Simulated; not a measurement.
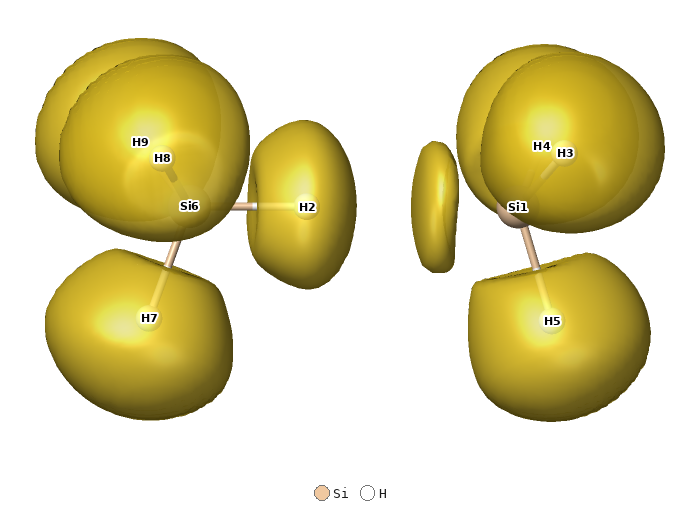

The picture shows: H$_{3}$Si···SiH$_{4}$ (doublet). Isosurface of the electron localisation function at 0.75 (yellow), seen across its widest extent. Core shells and regions of very low density are left out.

Not at a stationary point (largest force 0.5 eV/Å).

Computed with UKS r2SCANh/cc-pVDZ.

```xyz
9

Si    0.0008   -0.0001   -0.4257
H    -0.0005    0.0000    2.2405
H     1.4301    0.0001   -0.8623
H    -0.7143    1.2380   -0.8609
H    -0.7141   -1.2381   -0.8613
Si   -0.0002    0.0000    3.7180
H    -0.7609   -1.1847    4.2153
H     1.4064   -0.0665    4.2147
H    -0.6457    1.2513    4.2152
```

Question: Describe the localisation domains.

Answer: At this value the surface marks out seven regions around hydrogen nuclei and one lobe on Si, pointing away from the bonds (non-bonding electrons).

Values along some short contacts:
Si1···H2 (2.67 Å): the ELF dips to about 0.15 between them. Si–H (1.48 Å): the ELF climbs to about 1 towards the hydrogen, as it does in any bond to H.

The r2SCANh/cc-pVDZ relaxation behind this (9 atoms in its input) needed 22 s of wall time on 2 threads of Arm Neoverse V1, with a peak memory of 0.22 GiB. The command was `dft run input.yaml --threads 2 --pin off --max-ram 3072MiB --backend cpu --events-out ev --progress --plain --runs-dir out`. The host was shared, and the program was a development build.
